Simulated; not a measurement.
```xyz
6

C     0.2779   -0.4889    0.5040
Au   -0.6518   -2.2174    1.1147
O     1.5889   -0.3685    0.9139
H    -0.3202    0.3151    0.9761
H     0.1379   -0.5023   -0.6000
H     2.1317   -0.9833    0.3849
```

Geometry: PBE-D3(BJ)/def2-SVP; core potentials replace the inner electrons of Au.

Theory: isolated molecule in a Gaussian basis; Kohn-Sham density functional theory, functional PBE0.

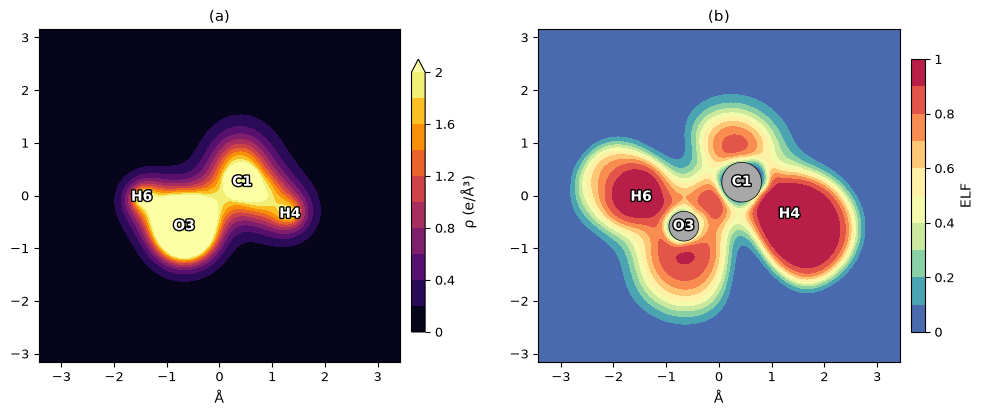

CH3AuO. (a) electron density; (b) ELF on the plane of atoms C1, O3 and H6. Grey discs cover the atomic cores in the ELF map.

### Read the bonding off the picture.

- Atoms in the plane: C, O and H.
- C–O (1.38 Å): ρ at the midpoint is about 2.2 e/Å³, with its minimum of 1.9 e/Å³ about 0.5 Å from C; the ELF peaks at about 0.90 between the atoms: a shared but strongly polarised pair.
- O–H (0.98 Å): ρ is about 3.7 e/Å³ halfway; the ELF climbs to about 1 towards the hydrogen, as it does in any bond to H: an ordinary covalent bond to hydrogen.
- C–H (1.11 Å): ρ is about 2 e/Å³ halfway; the ELF climbs to about 1 towards the hydrogen: an ordinary covalent bond to hydrogen.
- The ELF also peaks beside O3, away from the bonds: lone-pair regions.

The run behind this (6 atoms in its input) took 3.9 s of wall time on one thread of Intel Xeon 6975P-C (Granite Rapids). The command was `dft run input.yaml --threads 1 --pin off --max-ram 2610MiB --events-out events.jsonl --progress --plain --runs-dir runs`. The host was shared, so the time is rough. The program was a development build.
